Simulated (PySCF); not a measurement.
## Electronic structure of C$_{2}$H$_{10}$B$_{4}$Si in real space

The calculation's input:

```
{"job": {"kind": "nmr", "xc": "PBE0", "basis": "pcSseg-1", "pop": false}, "charge": 0, "multiplicity": 1}
C     -1.088628    -0.784366     0.192263
B     -1.599785     0.290871     1.100630
B      0.798006     0.648368    -0.846314
B      0.018476     2.150884     1.179191
B      1.221682     1.059057     0.625267
C     -0.016978    -0.630859    -0.653963
H     -1.532083    -1.778497     0.247293
H     -2.360810     0.113991     1.970714
H      0.930464     1.124584    -1.905494
H     -0.015352     2.376878     2.338787
H      2.059044     0.679832     1.352356
Si     0.643169    -2.152756    -1.582243
H      2.060978    -1.989152    -1.910438
H     -0.143319    -2.293212    -2.813484
H      0.462655    -3.341666    -0.742153
H     -1.215055     1.431722     0.942033
H     -0.222466     3.094321     0.505553
```

Launched as:

```sh
OMP_NUM_THREADS=1 python ens_run.py task.json out
```

Geometry: GFN2-xTB.

Level of theory: PySCF, PBE0/pcSseg-1, SCF density, gas phase, non-relativistic.

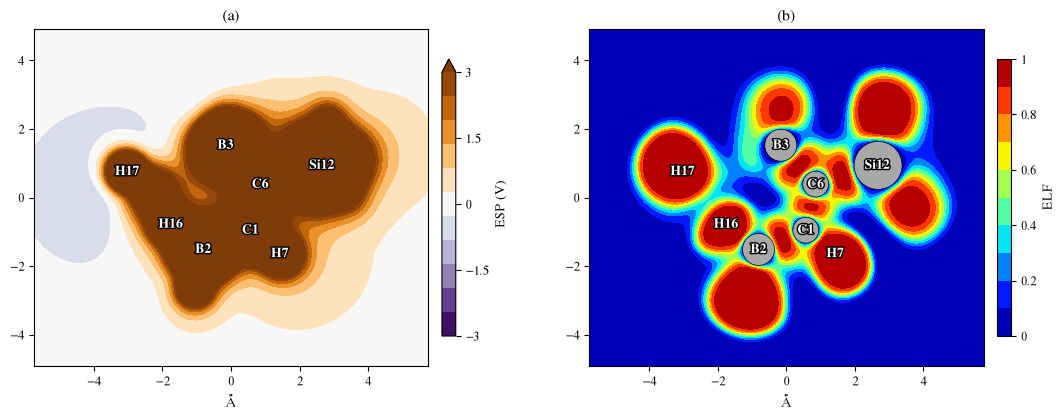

Figure 1. (a) molecular electrostatic potential; (b) electron localisation function on the plane of atoms C1, C6 and Si12. Grey discs cover the atomic cores in the ELF map.

Question: Describe what can be read from this map.

Answer:
- Atoms in the plane: C, B, H and Si.
- C–C (1.37 Å): the ELF peaks at about 0.95 between the atoms; a covalent bond.
- C–B (1.50 Å): the ELF peaks at about 0.95 between the atoms (a covalent bond).
- C–Si (1.90 Å): the ELF peaks at about 0.95 between the atoms; a covalent bond.
- C–H (1.09 Å): the ELF climbs to about 1 towards the hydrogen, as it does in any bond to H; a covalent bond by its length.
- In this plane, outside the dense part of the molecule, the potential is most negative (−0.6 V) near H17.

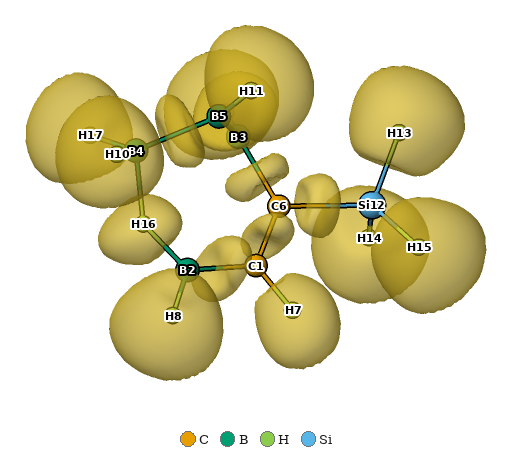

Figure 2. Isosurface of the electron localisation function at 0.8 (yellow), seen at a tilt. Only the valence region is drawn (cores and ρ < 0.01 e/Å³ removed).

Question: Where are the electrons localised?

Answer: The surface consists of two regions between bonded B–B atoms (shared pairs), two regions between bonded B–C atoms (shared pairs), one region between bonded C–C atoms (shared pairs), one region between bonded C–Si atoms (shared pairs) and ten regions around hydrogen nuclei.

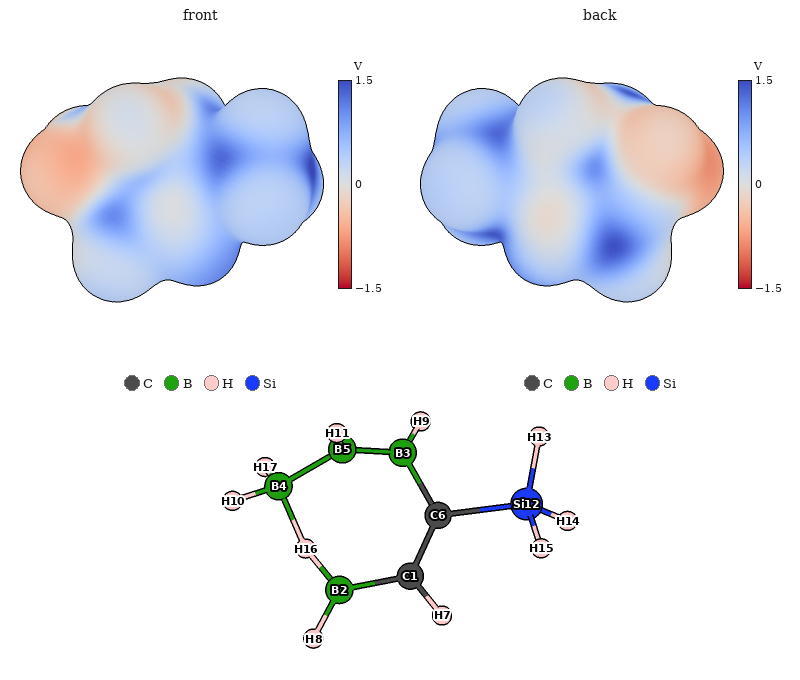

Figure 3. The electrostatic potential painted on the density surface at 0.002 e/bohr³, seen from the front and from behind; red is negative and blue positive. The bare structure is drawn below in the same view.

Question: Describe the electrostatic potential map.

Answer: The most negative region (about −0.8 V) lies over H10, the most positive (about +1.4 V) over B2 and Si12.

Run time: the PBE0/pcSseg-1 NMR shielding run behind this (17 atoms in its input) needed 25 s of wall time on one thread of Arm Neoverse V2, with a peak memory of 0.81 GiB. The host was shared with other jobs, which can slow a run.
